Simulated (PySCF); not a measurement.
```xyz
11

C    -0.4983   -1.1168    0.2273
N     0.7418   -1.1982    0.0497
C     1.4217    0.0016   -0.3673
Si    0.0982    1.3998   -0.4014
C    -1.2834    0.1495    0.0372
H    -1.0205   -2.0153    0.5358
H     1.9099   -0.2152   -1.3199
H     2.2216    0.1969    0.3511
H     0.2733    2.4248    0.6334
H    -1.8178    0.3848    0.9595
H    -2.0411   -0.0092   -0.7313
```

Geometry: GFN2-xTB.

Method: PySCF, UKS B3LYP, pcH-1 on C H N Si, non-relativistic, mean-field spin-orbit, GIAO.

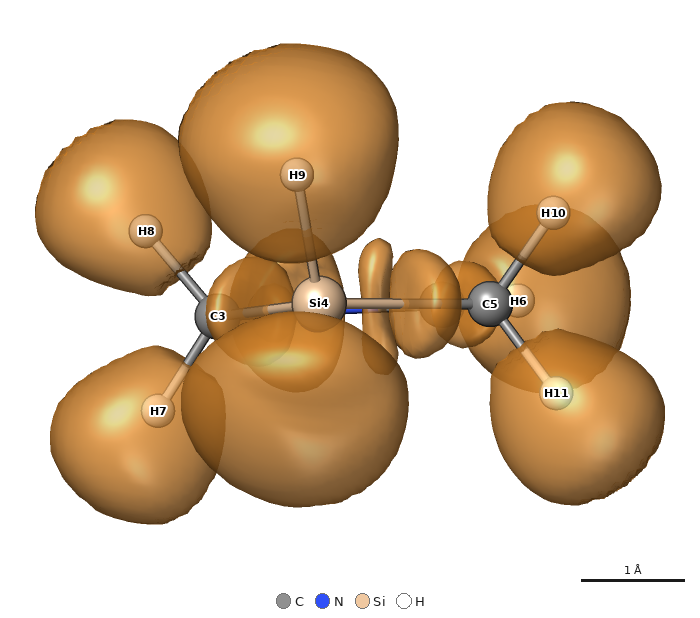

C₃H₆NSi (doublet). Isosurface of the ELF at 0.85 (orange), seen from one side. Only the valence region is drawn (cores and ρ < 0.01 e/Å³ removed).

What do the ELF domains correspond to?

Answer. The ELF exceeds this value in one region between bonded C–C atoms (shared pairs), two regions between bonded C–N atoms (shared pairs), two regions between bonded C–Si atoms (shared pairs), six regions around hydrogen nuclei, one lobe on N, pointing away from the bonds (non-bonding electrons) and one lobe on Si, pointing away from the bonds (non-bonding electrons).

Values along some short contacts:
C–N (1.26 Å): the ELF peaks at about 0.90 between the atoms (a short, multiple covalent bond). C–C (1.50 Å): the ELF peaks at about 0.95 between the atoms, as expected for a covalent bond.

Timing: the PySCF run behind this (11 atoms in its input) took 28 s (wall time) on one thread of Arm Neoverse V2, with a peak memory of 0.68 GiB. The host was shared with other jobs, which can slow a run.
